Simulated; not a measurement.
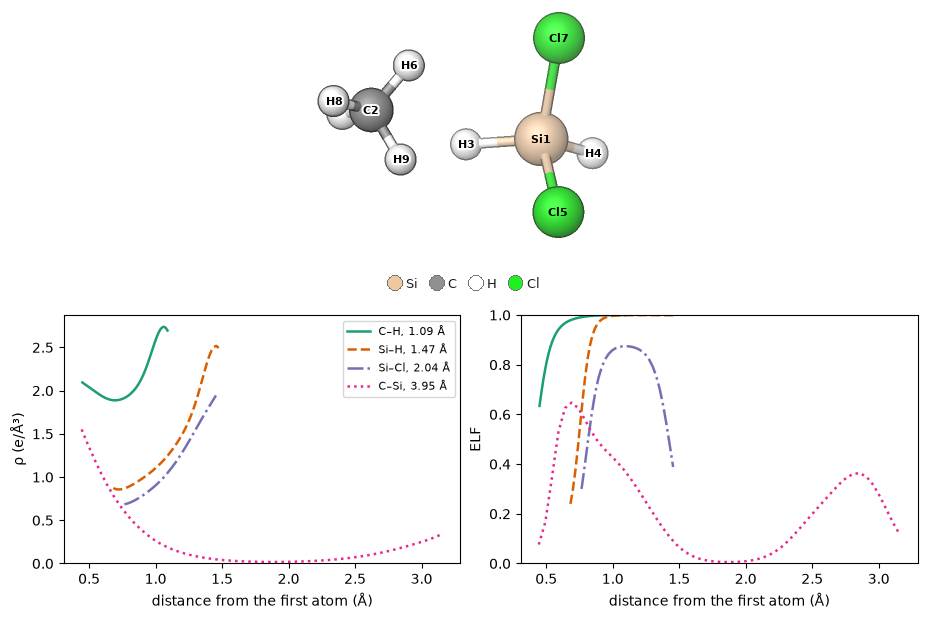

*Cl₂H₂Si···CH₄. Electron density and electron localisation function along straight lines between neighbouring atoms. The curves leave out the atomic cores. The structure is drawn too.*

The product side of a reaction path; geometry: PBE0-D4/def2-TZVP.

Computed with RKS PBE0-D4/def2-TZVPP.

```yaml
atoms:
  - { symbol: Si, position_ang: [-1.9509, -0.4149, 0.1148] }
  - { symbol: C, position_ang: [1.9270, 0.2755, -0.1186] }
  - { symbol: H, position_ang: [-0.8950, -1.4391, 0.0114] }
  - { symbol: H, position_ang: [-3.3061, -0.9953, 0.1780] }
  - { symbol: Cl, position_ang: [-1.8472, 0.7962, -1.5245] }
  - { symbol: H, position_ang: [1.4207, 0.6883, 0.7536] }
  - { symbol: Cl, position_ang: [-1.6395, 0.6736, 1.8130] }
  - { symbol: H, position_ang: [2.9255, 0.7051, -0.1948] }
  - { symbol: H, position_ang: [1.3594, 0.5172, -1.0169] }
  - { symbol: H, position_ang: [2.0061, -0.8067, -0.0161] }
```

What can be read from the curves?

Answer. C–H (1.09 Å): the density is about 2 e/Å³ at the midpoint; the ELF climbs to about 1 towards the hydrogen, as it does in any bond to H; an ordinary covalent bond to hydrogen.
Si–H (1.47 Å): ρ is about 0.86 e/Å³ halfway; the ELF climbs to about 1 towards the hydrogen.
Si–Cl (2.04 Å): ρ at the midpoint is about 0.93 e/Å³; the ELF peaks at about 0.85 between the atoms (a shared but strongly polarised pair).
C2···Si1 (3.95 Å): the density falls to about 0.02 e/Å³ on the way; the ELF dips to about 0 between them (a non-bonded, intermolecular contact).

The PBE0-D4/def2-TZVPP run behind this (10 atoms in its input) took 2.5 s (wall time) on 4 threads of Arm Neoverse V2. The command was `dft run in.yaml --threads 4 --pin off --events-out ev --progress --plain --max-ram 9574MiB`. The host was shared, so the time is rough. The program was a development build.
